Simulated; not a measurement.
## Run report: TiH$_{4}$Cl$_{2}$O$_{3}$, molecular dynamics (part 1 of 5)

- system: TiH$_{4}$Cl$_{2}$O$_{3}$
- method: RHF/def2-SVP

It belongs to a series of runs on one base structure; here: dynamics from the highest image of the converged band. Figures and captions count atoms from 1; the log counts them from 0 in places.

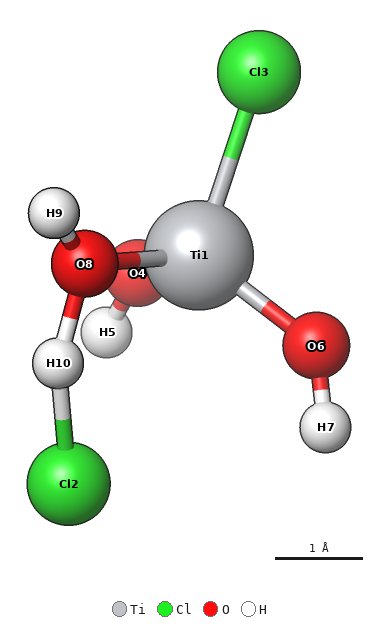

Figure 1. The structure as given in the input (ball-and-stick view, seen at a tilt; atoms are numbered from 1 in the order of the input). Sticks mark near contacts. Bond lengths as drawn: Cl–H 1.55 Å, Cl–Ti 2.23 Å, H–O 0.95 to 1.19 Å and O–Ti 1.73 to 1.91 Å.

Input file:
```yaml
crystal:
  periodic: [false, false, false]
  atoms:
    - { symbol: Ti, position_ang: [0.309532, 0.208783, -0.316869] }
    - { symbol: Cl, position_ang: [-1.064747, 0.62546, 2.408473] }
    - { symbol: Cl, position_ang: [1.891752, 0.1575, -1.88077] }
    - { symbol: O, position_ang: [-0.980318, 1.213578, -0.879669] }
    - { symbol: H, position_ang: [-1.851313, 1.484542, -0.62544] }
    - { symbol: O, position_ang: [-0.163357, -1.422334, 0.019627] }
    - { symbol: H, position_ang: [-0.754312, -1.819519, 0.646177] }
    - { symbol: O, position_ang: [1.24696, 1.001445, 1.148365] }
    - { symbol: H, position_ang: [2.122104, 1.323465, 1.317679] }
    - { symbol: H, position_ang: [0.3774, 0.969677, 1.962029] }
basis:
  gaussian: { orbitals: def2-SVP }
hamiltonian:
  xc: hf
md:
  timestep: 0.5
  n_steps: 200
  ensemble: nve
  temperature: 100.0
  initial_velocities: maxwell_boltzmann
  seed: 5729
```

Run as:
```bash
dft run input.yaml --threads 4 --pin off --max-ram 5120MiB --backend cpu --events-out ev --progress --plain --runs-dir out
```

Log:
```
Engine: dft, x86_64-unknown-linux-gnu
Functional definition: HF
  exchange = exact_x
  correlation = 0
1390 factors; integrals over basis functions are off by at most 2.7e-4 eV
mean field evaluation 1: about -54248.3456 eV, gradient 6.7e1 eV
mean field evaluation 2: about -54248.4600 eV, gradient 6.7e1 eV
mean field evaluation 4: about -54257.6250 eV, gradient 7.6e0 eV
mean field evaluation 8: about -54257.7988 eV, gradient 4.4e-1 eV
mean field -54257.79961640 eV, -1993.9373586453 hartree, gradient 4.1e-5 eV, S^2 0.000000; 0 other end points of the search recorded, 0 dependent functions left out
the calculation of the forces begins
reference -54257.79961640 eV, -1993.9373586453 hartree; 42, 42 occupied and 87, 87 virtual orbitals, 1390 factors
md step     0: t =     0.00 fs  T =   100.0 K  F+E_penalty+E_count = -54257.79961640 eV  E_kin = 0.103408 eV  conserved = -54257.69620840 eV  (43 SCF iters)
these checks for a lower state are left out or cut short: starts, cluster_reference, orbital_swaps, neighbouring_geometries, increment
1390 factors; integrals over basis functions are off by at most 2.8e-4 eV
mean field evaluation 16: about -54257.7950 eV, gradient 1.0e0 eV
mean field -54257.79740334 eV, -1993.9372773166 hartree, gradient 1.2e-5 eV, S^2 0.000000; 0 other end points of the search recorded, 0 dependent functions left out
the calculation of the forces begins
reference -54257.79740334 eV, -1993.9372773166 hartree; 42, 42 occupied and 87, 87 virtual orbitals, 1390 factors
md step     1: t =     0.50 fs  T =    98.0 K  F+E_penalty+E_count = -54257.79740334 eV  E_kin = 0.101291 eV  conserved = -54257.69611233 eV  (43 SCF iters)
[... from here on the SCF iterations and repeated set-up lines of each step are left out, up to the last step ...]
md step     2: t =     1.00 fs  T =    93.2 K  F+E_penalty+E_count = -54257.79227995 eV  E_kin = 0.096376 eV  conserved = -54257.69590355 eV  (44 SCF iters)
md step     3: t =     1.50 fs  T =    88.7 K  F+E_penalty+E_count = -54257.78741545 eV  E_kin = 0.091711 eV  conserved = -54257.69570441 eV  (44 SCF iters)
md step     4: t =     2.00 fs  T =    87.2 K  F+E_penalty+E_count = -54257.78584184 eV  E_kin = 0.090210 eV  conserved = -54257.69563165 eV  (43 SCF iters)
md step     5: t =     2.50 fs  T =    89.9 K  F+E_penalty+E_count = -54257.78867412 eV  E_kin = 0.092952 eV  conserved = -54257.69572172 eV  (44 SCF iters)
md step     6: t =     3.00 fs  T =    95.4 K  F+E_penalty+E_count = -54257.79454884 eV  E_kin = 0.098639 eV  conserved = -54257.69590993 eV  (44 SCF iters)
md step     7: t =     3.50 fs  T =   101.1 K  F+E_penalty+E_count = -54257.80060167 eV  E_kin = 0.104525 eV  conserved = -54257.69607661 eV  (43 SCF iters)
md step     8: t =     4.00 fs  T =   104.6 K  F+E_penalty+E_count = -54257.80430069 eV  E_kin = 0.108181 eV  conserved = -54257.69612017 eV  (43 SCF iters)
md step     9: t =     4.50 fs  T =   105.4 K  F+E_penalty+E_count = -54257.80501900 eV  E_kin = 0.109008 eV  conserved = -54257.69601065 eV  (42 SCF iters)
md step    10: t =     5.00 fs  T =   105.1 K  F+E_penalty+E_count = -54257.80450708 eV  E_kin = 0.108705 eV  conserved = -54257.69580180 eV  (43 SCF iters)
md step    11: t =     5.50 fs  T =   106.8 K  F+E_penalty+E_count = -54257.80604305 eV  E_kin = 0.110434 eV  conserved = -54257.69560863 eV  (43 SCF iters)
md step    12: t =     6.00 fs  T =   113.2 K  F+E_penalty+E_count = -54257.81265575 eV  E_kin = 0.117109 eV  conserved = -54257.69554670 eV  (43 SCF iters)
md step    13: t =     6.50 fs  T =   125.4 K  F+E_penalty+E_count = -54257.82535612 eV  E_kin = 0.129691 eV  conserved = -54257.69566491 eV  (42 SCF iters)
md step    14: t =     7.00 fs  T =   141.7 K  F+E_penalty+E_count = -54257.84241382 eV  E_kin = 0.146502 eV  conserved = -54257.69591207 eV  (42 SCF iters)
md step    15: t =     7.50 fs  T =   158.6 K  F+E_penalty+E_count = -54257.86015757 eV  E_kin = 0.163986 eV  conserved = -54257.69617133 eV  (43 SCF iters)
md step    16: t =     8.00 fs  T =   172.6 K  F+E_penalty+E_count = -54257.87479074 eV  E_kin = 0.178457 eV  conserved = -54257.69633381 eV  (43 SCF iters)
md step    17: t =     8.50 fs  T =   181.5 K  F+E_penalty+E_count = -54257.88408916 eV  E_kin = 0.187727 eV  conserved = -54257.69636231 eV  (42 SCF iters)
md step    18: t =     9.00 fs  T =   185.4 K  F+E_penalty+E_count = -54257.88799786 eV  E_kin = 0.191693 eV  conserved = -54257.69630440 eV  (42 SCF iters)
md step    19: t =     9.50 fs  T =   185.3 K  F+E_penalty+E_count = -54257.88791243 eV  E_kin = 0.191665 eV  conserved = -54257.69624752 eV  (43 SCF iters)
md step    20: t =    10.00 fs  T =   182.9 K  F+E_penalty+E_count = -54257.88533048 eV  E_kin = 0.189089 eV  conserved = -54257.69624125 eV  (68 SCF iters)
md step    21: t =    10.50 fs  T =   178.7 K  F+E_penalty+E_count = -54257.88104010 eV  E_kin = 0.184791 eV  conserved = -54257.69624872 eV  (42 SCF iters)
md step    22: t =    11.00 fs  T =   173.5 K  F+E_penalty+E_count = -54257.87557152 eV  E_kin = 0.179391 eV  conserved = -54257.69618019 eV  (42 SCF iters)
md step    23: t =    11.50 fs  T =   168.7 K  F+E_penalty+E_count = -54257.87043866 eV  E_kin = 0.174450 eV  conserved = -54257.69598839 eV  (42 SCF iters)
md step    24: t =    12.00 fs  T =   167.4 K  F+E_penalty+E_count = -54257.86880337 eV  E_kin = 0.173068 eV  conserved = -54257.69573529 eV  (42 SCF iters)
md step    25: t =    12.50 fs  T =   173.1 K  F+E_penalty+E_count = -54257.87459575 eV  E_kin = 0.179036 eV  conserved = -54257.69555968 eV  (44 SCF iters)
md step    26: t =    13.00 fs  T =   188.5 K  F+E_penalty+E_count = -54257.89050069 eV  E_kin = 0.194920 eV  conserved = -54257.69558092 eV  (43 SCF iters)
md step    27: t =    13.50 fs  T =   213.1 K  F+E_penalty+E_count = -54257.91617171 eV  E_kin = 0.220345 eV  conserved = -54257.69582644 eV  (43 SCF iters)
md step    28: t =    14.00 fs  T =   243.2 K  F+E_penalty+E_count = -54257.94775972 eV  E_kin = 0.251532 eV  conserved = -54257.69622753 eV  (43 SCF iters)
md step    29: t =    14.50 fs  T =   273.0 K  F+E_penalty+E_count = -54257.97891077 eV  E_kin = 0.282254 eV  conserved = -54257.69665630 eV  (43 SCF iters)
md step    30: t =    15.00 fs  T =   295.7 K  F+E_penalty+E_count = -54258.00274922 eV  E_kin = 0.305781 eV  conserved = -54257.69696855 eV  (42 SCF iters)
md step    31: t =    15.50 fs  T =   306.7 K  F+E_penalty+E_count = -54258.01417113 eV  E_kin = 0.317121 eV  conserved = -54257.69704964 eV  (42 SCF iters)
md step    32: t =    16.00 fs  T =   304.5 K  F+E_penalty+E_count = -54258.01169466 eV  E_kin = 0.314837 eV  conserved = -54257.69685791 eV  (42 SCF iters)
md step    33: t =    16.50 fs  T =   291.8 K  F+E_penalty+E_count = -54257.99815128 eV  E_kin = 0.301702 eV  conserved = -54257.69644954 eV  (42 SCF iters)
md step    34: t =    17.00 fs  T =   274.5 K  F+E_penalty+E_count = -54257.97981918 eV  E_kin = 0.283853 eV  conserved = -54257.69596632 eV  (42 SCF iters)
md step    35: t =    17.50 fs  T =   259.8 K  F+E_penalty+E_count = -54257.96420680 eV  E_kin = 0.268628 eV  conserved = -54257.69557903 eV  (42 SCF iters)
md step    36: t =    18.00 fs  T =   253.3 K  F+E_penalty+E_count = -54257.95738108 eV  E_kin = 0.261973 eV  conserved = -54257.69540842 eV  (43 SCF iters)
md step    37: t =    18.50 fs  T =   257.8 K  F+E_penalty+E_count = -54257.96207035 eV  E_kin = 0.266599 eV  conserved = -54257.69547127 eV  (42 SCF iters)
md step    38: t =    19.00 fs  T =   272.4 K  F+E_penalty+E_count = -54257.97736134 eV  E_kin = 0.281668 eV  conserved = -54257.69569358 eV  (42 SCF iters)
md step    39: t =    19.50 fs  T =   293.8 K  F+E_penalty+E_count = -54257.99981408 eV  E_kin = 0.303839 eV  conserved = -54257.69597479 eV  (42 SCF iters)
md step    40: t =    20.00 fs  T =   318.0 K  F+E_penalty+E_count = -54258.02504682 eV  E_kin = 0.328800 eV  conserved = -54257.69624716 eV  (43 SCF iters)
md step    41: t =    20.50 fs  T =   340.8 K  F+E_penalty+E_count = -54258.04886191 eV  E_kin = 0.352366 eV  conserved = -54257.69649617 eV  (43 SCF iters)
md step    42: t =    21.00 fs  T =   358.6 K  F+E_penalty+E_count = -54258.06756811 eV  E_kin = 0.370832 eV  conserved = -54257.69673659 eV  (42 SCF iters)
md step    43: t =    21.50 fs  T =   368.3 K  F+E_penalty+E_count = -54258.07783307 eV  E_kin = 0.380873 eV  conserved = -54257.69696029 eV  (42 SCF iters)
md step    44: t =    22.00 fs  T =   367.3 K  F+E_penalty+E_count = -54258.07685457 eV  E_kin = 0.379771 eV  conserved = -54257.69708406 eV  (42 SCF iters)
md step    45: t =    22.50 fs  T =   354.5 K  F+E_penalty+E_count = -54258.06358656 eV  E_kin = 0.366626 eV  conserved = -54257.69696073 eV  (42 SCF iters)
md step    46: t =    23.00 fs  T =   332.9 K  F+E_penalty+E_count = -54258.04077959 eV  E_kin = 0.344276 eV  conserved = -54257.69650312 eV  (42 SCF iters)
md step    47: t =    23.50 fs  T =   309.6 K  F+E_penalty+E_count = -54258.01602946 eV  E_kin = 0.320187 eV  conserved = -54257.69584247 eV  (42 SCF iters)
md step    48: t =    24.00 fs  T =   294.3 K  F+E_penalty+E_count = -54257.99964717 eV  E_kin = 0.304319 eV  conserved = -54257.69532859 eV  (42 SCF iters)
md step    49: t =    24.50 fs  T =   294.2 K  F+E_penalty+E_count = -54257.99948211 eV  E_kin = 0.304194 eV  conserved = -54257.69528783 eV  (42 SCF iters)
md step    50: t =    25.00 fs  T =   309.9 K  F+E_penalty+E_count = -54258.01622361 eV  E_kin = 0.320427 eV  conserved = -54257.69579685 eV  (42 SCF iters)
md step    51: t =    25.50 fs  T =   334.8 K  F+E_penalty+E_count = -54258.04269230 eV  E_kin = 0.346194 eV  conserved = -54257.69649802 eV  (42 SCF iters)
md step    52: t =    26.00 fs  T =   358.6 K  F+E_penalty+E_count = -54258.06795557 eV  E_kin = 0.370855 eV  conserved = -54257.69710087 eV  (42 SCF iters)
md step    53: t =    26.50 fs  T =   372.1 K  F+E_penalty+E_count = -54258.08221551 eV  E_kin = 0.384819 eV  conserved = -54257.69739655 eV  (68 SCF iters)
md step    54: t =    27.00 fs  T =   370.3 K  F+E_penalty+E_count = -54258.08023896 eV  E_kin = 0.382900 eV  conserved = -54257.69733945 eV  (42 SCF iters)
md step    55: t =    27.50 fs  T =   353.3 K  F+E_penalty+E_count = -54258.06232382 eV  E_kin = 0.365333 eV  conserved = -54257.69699086 eV  (42 SCF iters)
md step    56: t =    28.00 fs  T =   326.0 K  F+E_penalty+E_count = -54258.03352620 eV  E_kin = 0.337065 eV  conserved = -54257.69646117 eV  (42 SCF iters)
md step    57: t =    28.50 fs  T =   296.0 K  F+E_penalty+E_count = -54258.00196793 eV  E_kin = 0.306085 eV  conserved = -54257.69588342 eV  (42 SCF iters)
md step    58: t =    29.00 fs  T =   272.0 K  F+E_penalty+E_count = -54257.97667210 eV  E_kin = 0.281267 eV  conserved = -54257.69540474 eV  (42 SCF iters)
md step    59: t =    29.50 fs  T =   261.1 K  F+E_penalty+E_count = -54257.96514686 eV  E_kin = 0.269980 eV  conserved = -54257.69516707 eV  (42 SCF iters)
md step    60: t =    30.00 fs  T =   266.7 K  F+E_penalty+E_count = -54257.97109851 eV  E_kin = 0.275837 eV  conserved = -54257.69526159 eV  (42 SCF iters)
md step    61: t =    30.50 fs  T =   287.5 K  F+E_penalty+E_count = -54257.99300929 eV  E_kin = 0.297331 eV  conserved = -54257.69567868 eV  (43 SCF iters)
md step    62: t =    31.00 fs  T =   317.2 K  F+E_penalty+E_count = -54258.02433269 eV  E_kin = 0.328036 eV  conserved = -54257.69629707 eV  (43 SCF iters)
md step    63: t =    31.50 fs  T =   346.7 K  F+E_penalty+E_count = -54258.05544656 eV  E_kin = 0.358518 eV  conserved = -54257.69692819 eV  (42 SCF iters)
md step    64: t =    32.00 fs  T =   366.8 K  F+E_penalty+E_count = -54258.07667247 eV  E_kin = 0.379291 eV  conserved = -54257.69738134 eV  (42 SCF iters)
md step    65: t =    32.50 fs  T =   371.2 K  F+E_penalty+E_count = -54258.08132151 eV  E_kin = 0.383810 eV  conserved = -54257.69751154 eV  (42 SCF iters)
md step    66: t =    33.00 fs  T =   358.5 K  F+E_penalty+E_count = -54258.06797050 eV  E_kin = 0.370727 eV  conserved = -54257.69724318 eV  (42 SCF iters)
md step    67: t =    33.50 fs  T =   333.5 K  F+E_penalty+E_count = -54258.04150686 eV  E_kin = 0.344898 eV  conserved = -54257.69660888 eV  (43 SCF iters)
md step    68: t =    34.00 fs  T =   306.1 K  F+E_penalty+E_count = -54258.01235162 eV  E_kin = 0.316541 eV  conserved = -54257.69581083 eV  (43 SCF iters)
md step    69: t =    34.50 fs  T =   288.0 K  F+E_penalty+E_count = -54257.99308265 eV  E_kin = 0.297861 eV  conserved = -54257.69522132 eV  (43 SCF iters)
md step    70: t =    35.00 fs  T =   287.7 K  F+E_penalty+E_count = -54257.99273985 eV  E_kin = 0.297547 eV  conserved = -54257.69519240 eV  (43 SCF iters)
md step    71: t =    35.50 fs  T =   305.5 K  F+E_penalty+E_count = -54258.01170605 eV  E_kin = 0.315943 eV  conserved = -54257.69576345 eV  (43 SCF iters)
md step    72: t =    36.00 fs  T =   333.3 K  F+E_penalty+E_count = -54258.04124451 eV  E_kin = 0.344658 eV  conserved = -54257.69658675 eV  (41 SCF iters)
md step    73: t =    36.50 fs  T =   359.2 K  F+E_penalty+E_count = -54258.06862363 eV  E_kin = 0.371422 eV  conserved = -54257.69720135 eV  (42 SCF iters)
md step    74: t =    37.00 fs  T =   373.8 K  F+E_penalty+E_count = -54258.08395354 eV  E_kin = 0.386584 eV  conserved = -54257.69736928 eV  (42 SCF iters)
md step    75: t =    37.50 fs  T =   374.0 K  F+E_penalty+E_count = -54258.08390709 eV  E_kin = 0.386745 eV  conserved = -54257.69716188 eV  (42 SCF iters)
md step    76: t =    38.00 fs  T =   361.8 K  F+E_penalty+E_count = -54258.07092219 eV  E_kin = 0.374120 eV  conserved = -54257.69680170 eV  (42 SCF iters)
md step    77: t =    38.50 fs  T =   341.9 K  F+E_penalty+E_count = -54258.05005225 eV  E_kin = 0.353591 eV  conserved = -54257.69646158 eV  (42 SCF iters)
md step    78: t =    39.00 fs  T =   319.3 K  F+E_penalty+E_count = -54258.02638382 eV  E_kin = 0.330202 eV  conserved = -54257.69618164 eV  (43 SCF iters)
md step    79: t =    39.50 fs  T =   298.2 K  F+E_penalty+E_count = -54258.00431687 eV  E_kin = 0.308396 eV  conserved = -54257.69592125 eV  (43 SCF iters)
md step    80: t =    40.00 fs  T =   282.7 K  F+E_penalty+E_count = -54257.98802365 eV  E_kin = 0.292361 eV  conserved = -54257.69566242 eV  (42 SCF iters)
md step    81: t =    40.50 fs  T =   276.7 K  F+E_penalty+E_count = -54257.98158473 eV  E_kin = 0.286112 eV  conserved = -54257.69547297 eV  (43 SCF iters)
md step    82: t =    41.00 fs  T =   282.8 K  F+E_penalty+E_count = -54257.98788808 eV  E_kin = 0.292405 eV  conserved = -54257.69548273 eV  (43 SCF iters)
md step    83: t =    41.50 fs  T =   300.6 K  F+E_penalty+E_count = -54258.00667137 eV  E_kin = 0.310881 eV  conserved = -54257.69578990 eV  (43 SCF iters)
md step    84: t =    42.00 fs  T =   325.6 K  F+E_penalty+E_count = -54258.03308587 eV  E_kin = 0.336710 eV  conserved = -54257.69637588 eV  (43 SCF iters)
md step    85: t =    42.50 fs  T =   349.1 K  F+E_penalty+E_count = -54258.05809708 eV  E_kin = 0.361020 eV  conserved = -54257.69707703 eV  (43 SCF iters)
md step    86: t =    43.00 fs  T =   361.2 K  F+E_penalty+E_count = -54258.07111510 eV  E_kin = 0.373487 eV  conserved = -54257.69762853 eV  (68 SCF iters)
md step    87: t =    43.50 fs  T =   354.3 K  F+E_penalty+E_count = -54258.06416456 eV  E_kin = 0.366416 eV  conserved = -54257.69774903 eV  (43 SCF iters)
md step    88: t =    44.00 fs  T =   327.7 K  F+E_penalty+E_count = -54258.03617808 eV  E_kin = 0.338910 eV  conserved = -54257.69726780 eV  (43 SCF iters)
md step    89: t =    44.50 fs  T =   289.2 K  F+E_penalty+E_count = -54257.99537209 eV  E_kin = 0.299088 eV  conserved = -54257.69628393 eV  (43 SCF iters)
md step    90: t =    45.00 fs  T =   253.5 K  F+E_penalty+E_count = -54257.95738329 eV  E_kin = 0.262141 eV  conserved = -54257.69524182 eV  (43 SCF iters)
md step    91: t =    45.50 fs  T =   235.6 K  F+E_penalty+E_count = -54257.93833004 eV  E_kin = 0.243589 eV  conserved = -54257.69474113 eV  (43 SCF iters)
md step    92: t =    46.00 fs  T =   242.5 K  F+E_penalty+E_count = -54257.94584753 eV  E_kin = 0.250738 eV  conserved = -54257.69510928 eV  (43 SCF iters)
md step    93: t =    46.50 fs  T =   269.0 K  F+E_penalty+E_count = -54257.97433626 eV  E_kin = 0.278185 eV  conserved = -54257.69615086 eV  (43 SCF iters)
md step    94: t =    47.00 fs  T =   300.8 K  F+E_penalty+E_count = -54258.00821522 eV  E_kin = 0.311023 eV  conserved = -54257.69719241 eV  (42 SCF iters)
md step    95: t =    47.50 fs  T =   322.4 K  F+E_penalty+E_count = -54258.03114015 eV  E_kin = 0.333402 eV  conserved = -54257.69773863 eV  (42 SCF iters)
md step    96: t =    48.00 fs  T =   325.2 K  F+E_penalty+E_count = -54258.03396687 eV  E_kin = 0.336331 eV  conserved = -54257.69763552 eV  (42 SCF iters)
md step    97: t =    48.50 fs  T =   309.8 K  F+E_penalty+E_count = -54258.01743277 eV  E_kin = 0.320354 eV  conserved = -54257.69707857 eV  (42 SCF iters)
md step    98: t =    49.00 fs  T =   283.4 K  F+E_penalty+E_count = -54257.98946889 eV  E_kin = 0.293067 eV  conserved = -54257.69640184 eV  (42 SCF iters)
md step    99: t =    49.50 fs  T =   255.6 K  F+E_penalty+E_count = -54257.96020283 eV  E_kin = 0.264331 eV  conserved = -54257.69587214 eV  (42 SCF iters)
md step   100: t =    50.00 fs  T =   234.2 K  F+E_penalty+E_count = -54257.93779098 eV  E_kin = 0.242196 eV  conserved = -54257.69559542 eV  (43 SCF iters)
md step   101: t =    50.50 fs  T =   223.5 K  F+E_penalty+E_count = -54257.92661764 eV  E_kin = 0.231076 eV  conserved = -54257.69554198 eV  (46 SCF iters)
md step   102: t =    51.00 fs  T =   224.3 K  F+E_penalty+E_count = -54257.92754742 eV  E_kin = 0.231955 eV  conserved = -54257.69559292 eV  (46 SCF iters)
md step   103: t =    51.50 fs  T =   235.5 K  F+E_penalty+E_count = -54257.93924776 eV  E_kin = 0.243484 eV  conserved = -54257.69576348 eV  (46 SCF iters)
md step   104: t =    52.00 fs  T =   254.3 K  F+E_penalty+E_count = -54257.95894312 eV  E_kin = 0.262949 eV  conserved = -54257.69599450 eV  (46 SCF iters)
md step   105: t =    52.50 fs  T =   277.2 K  F+E_penalty+E_count = -54257.98294929 eV  E_kin = 0.286650 eV  conserved = -54257.69629977 eV  (46 SCF iters)
md step   106: t =    53.00 fs  T =   299.6 K  F+E_penalty+E_count = -54258.00651718 eV  E_kin = 0.309827 eV  conserved = -54257.69669052 eV  (46 SCF iters)
md step   107: t =    53.50 fs  T =   315.9 K  F+E_penalty+E_count = -54258.02378031 eV  E_kin = 0.326664 eV  conserved = -54257.69711597 eV  (45 SCF iters)
md step   108: t =    54.00 fs  T =   320.3 K  F+E_penalty+E_count = -54258.02866688 eV  E_kin = 0.331257 eV  conserved = -54257.69741034 eV  (45 SCF iters)
md step   109: t =    54.50 fs  T =   309.6 K  F+E_penalty+E_count = -54258.01746058 eV  E_kin = 0.320128 eV  conserved = -54257.69733290 eV  (45 SCF iters)
md step   110: t =    55.00 fs  T =   285.8 K  F+E_penalty+E_count = -54257.99228045 eV  E_kin = 0.295531 eV  conserved = -54257.69674988 eV  (45 SCF iters)
md step   111: t =    55.50 fs  T =   258.1 K  F+E_penalty+E_count = -54257.96274952 eV  E_kin = 0.266919 eV  conserved = -54257.69583005 eV  (46 SCF iters)
md step   112: t =    56.00 fs  T =   239.7 K  F+E_penalty+E_count = -54257.94300335 eV  E_kin = 0.247898 eV  conserved = -54257.69510504 eV  (46 SCF iters)
```

The run behind this (10 atoms in its input) took 2.5 min of wall time on 4 threads of AMD EPYC 9R45 (Zen 5), with a peak memory of 0.36 GiB. The host was shared, and the program was a development build.
